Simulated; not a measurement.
Molecular dynamics of CH6GeO2Si (part 2 of 3)

Continued. System: CH6GeO2Si. Method: RKS PBE/def2-SVP. It belongs to a series of runs on one base structure; here: dynamics from the highest image of the converged band.

Geometry of the input (Å):
```
C  -1.2110  0.6725  -0.0500
O  -0.7198  0.2830  1.2656
Si 0.7528  -0.9875  1.2215
Ge 1.1137  -0.3221  -1.0736
O  -0.1835  0.9944  -0.9107
H  -1.8624  -0.1570  -0.4325
H  -1.8309  1.5796  0.1218
H  -0.8343  -0.9959  1.5939
H  1.8226  -0.2588  2.0174
H  2.3711  0.4498  -1.5523
H  0.6471  -1.3153  -2.1804
```

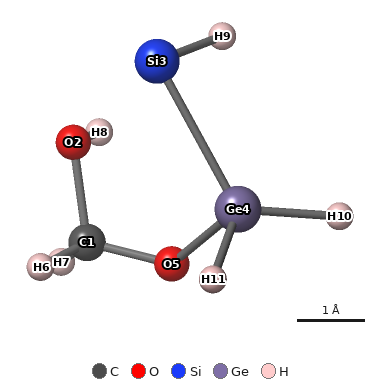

Fig. 1: The geometry at step 144 of the log (ball-and-stick view, seen at a tilt; atoms are numbered from 1 in the order of the input).

Output, continued
```
md step    90: t =    45.00 fs  T =   605.8 K  F+E_penalty+E_count = -69591.49540100 eV  E_kin = 0.704770 eV  conserved = -69590.79063108 eV  (30 SCF iters)
md step    91: t =    45.50 fs  T =   585.9 K  F+E_penalty+E_count = -69591.47199627 eV  E_kin = 0.681644 eV  conserved = -69590.79035200 eV  (31 SCF iters)
md step    92: t =    46.00 fs  T =   554.8 K  F+E_penalty+E_count = -69591.43515369 eV  E_kin = 0.645415 eV  conserved = -69590.78973876 eV  (30 SCF iters)
md step    93: t =    46.50 fs  T =   520.5 K  F+E_penalty+E_count = -69591.39457005 eV  E_kin = 0.605465 eV  conserved = -69590.78910516 eV  (31 SCF iters)
md step    94: t =    47.00 fs  T =   491.5 K  F+E_penalty+E_count = -69591.36043477 eV  E_kin = 0.571795 eV  conserved = -69590.78863969 eV  (31 SCF iters)
md step    95: t =    47.50 fs  T =   474.4 K  F+E_penalty+E_count = -69591.34035060 eV  E_kin = 0.551931 eV  conserved = -69590.78841979 eV  (30 SCF iters)
md step    96: t =    48.00 fs  T =   472.3 K  F+E_penalty+E_count = -69591.33794112 eV  E_kin = 0.549476 eV  conserved = -69590.78846494 eV  (30 SCF iters)
md step    97: t =    48.50 fs  T =   484.5 K  F+E_penalty+E_count = -69591.35243931 eV  E_kin = 0.563669 eV  conserved = -69590.78877080 eV  (30 SCF iters)
md step    98: t =    49.00 fs  T =   506.7 K  F+E_penalty+E_count = -69591.37875897 eV  E_kin = 0.589449 eV  conserved = -69590.78930987 eV  (30 SCF iters)
md step    99: t =    49.50 fs  T =   531.3 K  F+E_penalty+E_count = -69591.40803448 eV  E_kin = 0.618035 eV  conserved = -69590.78999951 eV  (30 SCF iters)
md step   100: t =    50.00 fs  T =   548.8 K  F+E_penalty+E_count = -69591.42910236 eV  E_kin = 0.638455 eV  conserved = -69590.79064757 eV  (30 SCF iters)
md step   101: t =    50.50 fs  T =   550.8 K  F+E_penalty+E_count = -69591.43164671 eV  E_kin = 0.640713 eV  conserved = -69590.79093354 eV  (31 SCF iters)
md step   102: t =    51.00 fs  T =   533.4 K  F+E_penalty+E_count = -69591.41111227 eV  E_kin = 0.620582 eV  conserved = -69590.79053014 eV  (31 SCF iters)
md step   103: t =    51.50 fs  T =   501.9 K  F+E_penalty+E_count = -69591.37334470 eV  E_kin = 0.583911 eV  conserved = -69590.78943399 eV  (30 SCF iters)
md step   104: t =    52.00 fs  T =   469.3 K  F+E_penalty+E_count = -69591.33419807 eV  E_kin = 0.545949 eV  conserved = -69590.78824859 eV  (30 SCF iters)
md step   105: t =    52.50 fs  T =   449.4 K  F+E_penalty+E_count = -69591.31061503 eV  E_kin = 0.522759 eV  conserved = -69590.78785626 eV  (30 SCF iters)
md step   106: t =    53.00 fs  T =   446.7 K  F+E_penalty+E_count = -69591.30821096 eV  E_kin = 0.519663 eV  conserved = -69590.78854832 eV  (29 SCF iters)
md step   107: t =    53.50 fs  T =   453.5 K  F+E_penalty+E_count = -69591.31723538 eV  E_kin = 0.527536 eV  conserved = -69590.78969949 eV  (29 SCF iters)
md step   108: t =    54.00 fs  T =   456.2 K  F+E_penalty+E_count = -69591.32119672 eV  E_kin = 0.530726 eV  conserved = -69590.79047108 eV  (29 SCF iters)
md step   109: t =    54.50 fs  T =   445.5 K  F+E_penalty+E_count = -69591.30882080 eV  E_kin = 0.518288 eV  conserved = -69590.79053299 eV  (29 SCF iters)
md step   110: t =    55.00 fs  T =   420.5 K  F+E_penalty+E_count = -69591.27923276 eV  E_kin = 0.489166 eV  conserved = -69590.79006725 eV  (29 SCF iters)
md step   111: t =    55.50 fs  T =   387.0 K  F+E_penalty+E_count = -69591.23966383 eV  E_kin = 0.450251 eV  conserved = -69590.78941281 eV  (29 SCF iters)
md step   112: t =    56.00 fs  T =   353.8 K  F+E_penalty+E_count = -69591.20046595 eV  E_kin = 0.411637 eV  conserved = -69590.78882930 eV  (30 SCF iters)
md step   113: t =    56.50 fs  T =   328.9 K  F+E_penalty+E_count = -69591.17104766 eV  E_kin = 0.382600 eV  conserved = -69590.78844799 eV  (30 SCF iters)
md step   114: t =    57.00 fs  T =   317.5 K  F+E_penalty+E_count = -69591.15763590 eV  E_kin = 0.369317 eV  conserved = -69590.78831841 eV  (31 SCF iters)
md step   115: t =    57.50 fs  T =   321.4 K  F+E_penalty+E_count = -69591.16234874 eV  E_kin = 0.373896 eV  conserved = -69590.78845315 eV  (29 SCF iters)
md step   116: t =    58.00 fs  T =   338.8 K  F+E_penalty+E_count = -69591.18294886 eV  E_kin = 0.394105 eV  conserved = -69590.78884386 eV  (30 SCF iters)
md step   117: t =    58.50 fs  T =   364.1 K  F+E_penalty+E_count = -69591.21303805 eV  E_kin = 0.423594 eV  conserved = -69590.78944389 eV  (30 SCF iters)
md step   118: t =    59.00 fs  T =   389.3 K  F+E_penalty+E_count = -69591.24296256 eV  E_kin = 0.452844 eV  conserved = -69590.79011846 eV  (30 SCF iters)
md step   119: t =    59.50 fs  T =   405.3 K  F+E_penalty+E_count = -69591.26213522 eV  E_kin = 0.471541 eV  conserved = -69590.79059437 eV  (30 SCF iters)
md step   120: t =    60.00 fs  T =   406.5 K  F+E_penalty+E_count = -69591.26337389 eV  E_kin = 0.472874 eV  conserved = -69590.79050018 eV  (30 SCF iters)
md step   121: t =    60.50 fs  T =   394.3 K  F+E_penalty+E_count = -69591.24837157 eV  E_kin = 0.458747 eV  conserved = -69590.78962505 eV  (30 SCF iters)
md step   122: t =    61.00 fs  T =   380.0 K  F+E_penalty+E_count = -69591.23033218 eV  E_kin = 0.442011 eV  conserved = -69590.78832072 eV  (30 SCF iters)
md step   123: t =    61.50 fs  T =   378.9 K  F+E_penalty+E_count = -69591.22833523 eV  E_kin = 0.440822 eV  conserved = -69590.78751305 eV  (30 SCF iters)
md step   124: t =    62.00 fs  T =   400.7 K  F+E_penalty+E_count = -69591.25400923 eV  E_kin = 0.466103 eV  conserved = -69590.78790581 eV  (30 SCF iters)
md step   125: t =    62.50 fs  T =   440.6 K  F+E_penalty+E_count = -69591.30177564 eV  E_kin = 0.512587 eV  conserved = -69590.78918872 eV  (30 SCF iters)
md step   126: t =    63.00 fs  T =   483.8 K  F+E_penalty+E_count = -69591.35319564 eV  E_kin = 0.562799 eV  conserved = -69590.79039702 eV  (30 SCF iters)
md step   127: t =    63.50 fs  T =   515.5 K  F+E_penalty+E_count = -69591.39059545 eV  E_kin = 0.599709 eV  conserved = -69590.79088660 eV  (30 SCF iters)
md step   128: t =    64.00 fs  T =   529.5 K  F+E_penalty+E_count = -69591.40668699 eV  E_kin = 0.616015 eV  conserved = -69590.79067202 eV  (30 SCF iters)
md step   129: t =    64.50 fs  T =   528.4 K  F+E_penalty+E_count = -69591.40486526 eV  E_kin = 0.614764 eV  conserved = -69590.79010147 eV  (30 SCF iters)
md step   130: t =    65.00 fs  T =   519.9 K  F+E_penalty+E_count = -69591.39426700 eV  E_kin = 0.604770 eV  conserved = -69590.78949721 eV  (30 SCF iters)
md step   131: t =    65.50 fs  T =   512.1 K  F+E_penalty+E_count = -69591.38481034 eV  E_kin = 0.595776 eV  conserved = -69590.78903474 eV  (30 SCF iters)
md step   132: t =    66.00 fs  T =   511.9 K  F+E_penalty+E_count = -69591.38427236 eV  E_kin = 0.595496 eV  conserved = -69590.78877645 eV  (30 SCF iters)
md step   133: t =    66.50 fs  T =   523.0 K  F+E_penalty+E_count = -69591.39711154 eV  E_kin = 0.608377 eV  conserved = -69590.78873436 eV  (29 SCF iters)
md step   134: t =    67.00 fs  T =   546.0 K  F+E_penalty+E_count = -69591.42415039 eV  E_kin = 0.635240 eV  conserved = -69590.78891060 eV  (29 SCF iters)
md step   135: t =    67.50 fs  T =   578.7 K  F+E_penalty+E_count = -69591.46252025 eV  E_kin = 0.673219 eV  conserved = -69590.78930100 eV  (30 SCF iters)
md step   136: t =    68.00 fs  T =   615.4 K  F+E_penalty+E_count = -69591.50578934 eV  E_kin = 0.715920 eV  conserved = -69590.78986903 eV  (30 SCF iters)
md step   137: t =    68.50 fs  T =   648.3 K  F+E_penalty+E_count = -69591.54465500 eV  E_kin = 0.754155 eV  conserved = -69590.79050029 eV  (30 SCF iters)
md step   138: t =    69.00 fs  T =   668.7 K  F+E_penalty+E_count = -69591.56886147 eV  E_kin = 0.777896 eV  conserved = -69590.79096542 eV  (30 SCF iters)
md step   139: t =    69.50 fs  T =   670.3 K  F+E_penalty+E_count = -69591.57079316 eV  E_kin = 0.779832 eV  conserved = -69590.79096071 eV  (30 SCF iters)
md step   140: t =    70.00 fs  T =   653.0 K  F+E_penalty+E_count = -69591.54994144 eV  E_kin = 0.759621 eV  conserved = -69590.79032028 eV  (30 SCF iters)
md step   141: t =    70.50 fs  T =   623.9 K  F+E_penalty+E_count = -69591.51513575 eV  E_kin = 0.725831 eV  conserved = -69590.78930473 eV  (29 SCF iters)
md step   142: t =    71.00 fs  T =   594.9 K  F+E_penalty+E_count = -69591.48063815 eV  E_kin = 0.692052 eV  conserved = -69590.78858582 eV  (29 SCF iters)
md step   143: t =    71.50 fs  T =   574.2 K  F+E_penalty+E_count = -69591.45666847 eV  E_kin = 0.667985 eV  conserved = -69590.78868391 eV  (31 SCF iters)
md step   144: t =    72.00 fs  T =   561.1 K  F+E_penalty+E_count = -69591.44214086 eV  E_kin = 0.652715 eV  conserved = -69590.78942621 eV  (29 SCF iters)
md step   145: t =    72.50 fs  T =   547.3 K  F+E_penalty+E_count = -69591.42689287 eV  E_kin = 0.636736 eV  conserved = -69590.79015676 eV  (29 SCF iters)
md step   146: t =    73.00 fs  T =   524.6 K  F+E_penalty+E_count = -69591.40070531 eV  E_kin = 0.610310 eV  conserved = -69590.79039507 eV  (29 SCF iters)
md step   147: t =    73.50 fs  T =   490.1 K  F+E_penalty+E_count = -69591.36027994 eV  E_kin = 0.570162 eV  conserved = -69590.79011776 eV  (30 SCF iters)
md step   148: t =    74.00 fs  T =   447.3 K  F+E_penalty+E_count = -69591.30992041 eV  E_kin = 0.520351 eV  conserved = -69590.78956949 eV  (30 SCF iters)
md step   149: t =    74.50 fs  T =   403.3 K  F+E_penalty+E_count = -69591.25814892 eV  E_kin = 0.469144 eV  conserved = -69590.78900482 eV  (31 SCF iters)
md step   150: t =    75.00 fs  T =   365.6 K  F+E_penalty+E_count = -69591.21388821 eV  E_kin = 0.425308 eV  conserved = -69590.78858003 eV  (31 SCF iters)
md step   151: t =    75.50 fs  T =   340.1 K  F+E_penalty+E_count = -69591.18396667 eV  E_kin = 0.395609 eV  conserved = -69590.78835779 eV  (31 SCF iters)
md step   152: t =    76.00 fs  T =   329.8 K  F+E_penalty+E_count = -69591.17201427 eV  E_kin = 0.383666 eV  conserved = -69590.78834831 eV  (31 SCF iters)
md step   153: t =    76.50 fs  T =   335.0 K  F+E_penalty+E_count = -69591.17821612 eV  E_kin = 0.389677 eV  conserved = -69590.78853927 eV  (31 SCF iters)
md step   154: t =    77.00 fs  T =   352.9 K  F+E_penalty+E_count = -69591.19948342 eV  E_kin = 0.410577 eV  conserved = -69590.78890664 eV  (30 SCF iters)
md step   155: t =    77.50 fs  T =   378.6 K  F+E_penalty+E_count = -69591.22989453 eV  E_kin = 0.440494 eV  conserved = -69590.78940083 eV  (30 SCF iters)
md step   156: t =    78.00 fs  T =   405.4 K  F+E_penalty+E_count = -69591.26158277 eV  E_kin = 0.471663 eV  conserved = -69590.78991987 eV  (30 SCF iters)
md step   157: t =    78.50 fs  T =   426.5 K  F+E_penalty+E_count = -69591.28643563 eV  E_kin = 0.496144 eV  conserved = -69590.79029153 eV  (30 SCF iters)
md step   158: t =    79.00 fs  T =   437.1 K  F+E_penalty+E_count = -69591.29878022 eV  E_kin = 0.508466 eV  conserved = -69590.79031431 eV  (30 SCF iters)
md step   159: t =    79.50 fs  T =   437.0 K  F+E_penalty+E_count = -69591.29831982 eV  E_kin = 0.508419 eV  conserved = -69590.78990046 eV  (30 SCF iters)
md step   160: t =    80.00 fs  T =   431.5 K  F+E_penalty+E_count = -69591.29118961 eV  E_kin = 0.501937 eV  conserved = -69590.78925228 eV  (29 SCF iters)
md step   161: t =    80.50 fs  T =   428.0 K  F+E_penalty+E_count = -69591.28679134 eV  E_kin = 0.497961 eV  conserved = -69590.78883006 eV  (29 SCF iters)
md step   162: t =    81.00 fs  T =   431.7 K  F+E_penalty+E_count = -69591.29115196 eV  E_kin = 0.502172 eV  conserved = -69590.78898003 eV  (30 SCF iters)
md step   163: t =    81.50 fs  T =   440.5 K  F+E_penalty+E_count = -69591.30204450 eV  E_kin = 0.512464 eV  conserved = -69590.78958036 eV  (29 SCF iters)
md step   164: t =    82.00 fs  T =   447.4 K  F+E_penalty+E_count = -69591.31065527 eV  E_kin = 0.520486 eV  conserved = -69590.79016901 eV  (30 SCF iters)
md step   165: t =    82.50 fs  T =   445.0 K  F+E_penalty+E_count = -69591.30810754 eV  E_kin = 0.517728 eV  conserved = -69590.79037937 eV  (29 SCF iters)
md step   166: t =    83.00 fs  T =   430.4 K  F+E_penalty+E_count = -69591.29086671 eV  E_kin = 0.500699 eV  conserved = -69590.79016767 eV  (31 SCF iters)
md step   167: t =    83.50 fs  T =   405.7 K  F+E_penalty+E_count = -69591.26166538 eV  E_kin = 0.471957 eV  conserved = -69590.78970816 eV  (31 SCF iters)
md step   168: t =    84.00 fs  T =   376.5 K  F+E_penalty+E_count = -69591.22715094 eV  E_kin = 0.437948 eV  conserved = -69590.78920297 eV  (30 SCF iters)
md step   169: t =    84.50 fs  T =   349.1 K  F+E_penalty+E_count = -69591.19490863 eV  E_kin = 0.406125 eV  conserved = -69590.78878406 eV  (30 SCF iters)
md step   170: t =    85.00 fs  T =   329.1 K  F+E_penalty+E_count = -69591.17139777 eV  E_kin = 0.382892 eV  conserved = -69590.78850619 eV  (31 SCF iters)
md step   171: t =    85.50 fs  T =   320.3 K  F+E_penalty+E_count = -69591.16099871 eV  E_kin = 0.372621 eV  conserved = -69590.78837817 eV  (31 SCF iters)
md step   172: t =    86.00 fs  T =   324.4 K  F+E_penalty+E_count = -69591.16576059 eV  E_kin = 0.377365 eV  conserved = -69590.78839549 eV  (31 SCF iters)
md step   173: t =    86.50 fs  T =   341.2 K  F+E_penalty+E_count = -69591.18542600 eV  E_kin = 0.396875 eV  conserved = -69590.78855112 eV  (32 SCF iters)
md step   174: t =    87.00 fs  T =   368.5 K  F+E_penalty+E_count = -69591.21754194 eV  E_kin = 0.428708 eV  conserved = -69590.78883419 eV  (31 SCF iters)
md step   175: t =    87.50 fs  T =   402.7 K  F+E_penalty+E_count = -69591.25766629 eV  E_kin = 0.468445 eV  conserved = -69590.78922127 eV  (31 SCF iters)
md step   176: t =    88.00 fs  T =   438.5 K  F+E_penalty+E_count = -69591.29981917 eV  E_kin = 0.510162 eV  conserved = -69590.78965751 eV  (31 SCF iters)
md step   177: t =    88.50 fs  T =   470.5 K  F+E_penalty+E_count = -69591.33742848 eV  E_kin = 0.547390 eV  conserved = -69590.79003875 eV  (30 SCF iters)
md step   178: t =    89.00 fs  T =   494.1 K  F+E_penalty+E_count = -69591.36498919 eV  E_kin = 0.574770 eV  conserved = -69590.79021906 eV  (30 SCF iters)
md step   179: t =    89.50 fs  T =   507.4 K  F+E_penalty+E_count = -69591.38028450 eV  E_kin = 0.590221 eV  conserved = -69590.79006351 eV  (31 SCF iters)
md step   180: t =    90.00 fs  T =   512.9 K  F+E_penalty+E_count = -69591.38620597 eV  E_kin = 0.596620 eV  conserved = -69590.78958553 eV  (30 SCF iters)
md step   181: t =    90.50 fs  T =   516.8 K  F+E_penalty+E_count = -69591.39025049 eV  E_kin = 0.601196 eV  conserved = -69590.78905445 eV  (29 SCF iters)
md step   182: t =    91.00 fs  T =   525.6 K  F+E_penalty+E_count = -69591.40037389 eV  E_kin = 0.611492 eV  conserved = -69590.78888235 eV  (30 SCF iters)
md step   183: t =    91.50 fs  T =   541.4 K  F+E_penalty+E_count = -69591.41905592 eV  E_kin = 0.629779 eV  conserved = -69590.78927693 eV  (31 SCF iters)
md step   184: t =    92.00 fs  T =   559.1 K  F+E_penalty+E_count = -69591.44047897 eV  E_kin = 0.650467 eV  conserved = -69590.79001203 eV  (29 SCF iters)
md step   185: t =    92.50 fs  T =   570.1 K  F+E_penalty+E_count = -69591.45384322 eV  E_kin = 0.663215 eV  conserved = -69590.79062821 eV  (29 SCF iters)
md step   186: t =    93.00 fs  T =   566.7 K  F+E_penalty+E_count = -69591.45004590 eV  E_kin = 0.659235 eV  conserved = -69590.79081115 eV  (31 SCF iters)
md step   187: t =    93.50 fs  T =   546.6 K  F+E_penalty+E_count = -69591.42640984 eV  E_kin = 0.635864 eV  conserved = -69590.79054621 eV  (31 SCF iters)
md step   188: t =    94.00 fs  T =   513.3 K  F+E_penalty+E_count = -69591.38710398 eV  E_kin = 0.597097 eV  conserved = -69590.79000736 eV  (29 SCF iters)
md step   189: t =    94.50 fs  T =   473.8 K  F+E_penalty+E_count = -69591.34064129 eV  E_kin = 0.551243 eV  conserved = -69590.78939795 eV  (30 SCF iters)
md step   190: t =    95.00 fs  T =   436.6 K  F+E_penalty+E_count = -69591.29676276 eV  E_kin = 0.507894 eV  conserved = -69590.78886863 eV  (31 SCF iters)
md step   191: t =    95.50 fs  T =   408.7 K  F+E_penalty+E_count = -69591.26400804 eV  E_kin = 0.475497 eV  conserved = -69590.78851057 eV  (31 SCF iters)
md step   192: t =    96.00 fs  T =   395.2 K  F+E_penalty+E_count = -69591.24817641 eV  E_kin = 0.459798 eV  conserved = -69590.78837811 eV  (29 SCF iters)
md step   193: t =    96.50 fs  T =   397.9 K  F+E_penalty+E_count = -69591.25140370 eV  E_kin = 0.462898 eV  conserved = -69590.78850560 eV  (29 SCF iters)
md step   194: t =    97.00 fs  T =   414.9 K  F+E_penalty+E_count = -69591.27161789 eV  E_kin = 0.482712 eV  conserved = -69590.78890559 eV  (30 SCF iters)
md step   195: t =    97.50 fs  T =   440.9 K  F+E_penalty+E_count = -69591.30243120 eV  E_kin = 0.512894 eV  conserved = -69590.78953702 eV  (30 SCF iters)
md step   196: t =    98.00 fs  T =   467.4 K  F+E_penalty+E_count = -69591.33394367 eV  E_kin = 0.543690 eV  conserved = -69590.79025366 eV  (30 SCF iters)
md step   197: t =    98.50 fs  T =   485.2 K  F+E_penalty+E_count = -69591.35521377 eV  E_kin = 0.564452 eV  conserved = -69590.79076153 eV  (30 SCF iters)
md step   198: t =    99.00 fs  T =   488.4 K  F+E_penalty+E_count = -69591.35885576 eV  E_kin = 0.568169 eV  conserved = -69590.79068692 eV  (31 SCF iters)
```

Run time: the PBE/def2-SVP dynamics run behind this (11 atoms in its input) took 2.9 min of wall time on 2 threads of AMD EPYC 9R45 (Zen 5), with a peak memory of 0.19 GiB. Command: `dft run input.yaml --threads 2 --pin off --max-ram 3072MiB --backend cpu --events-out ev --progress --plain --runs-dir out`. The host was shared with other jobs. The program was a development build.
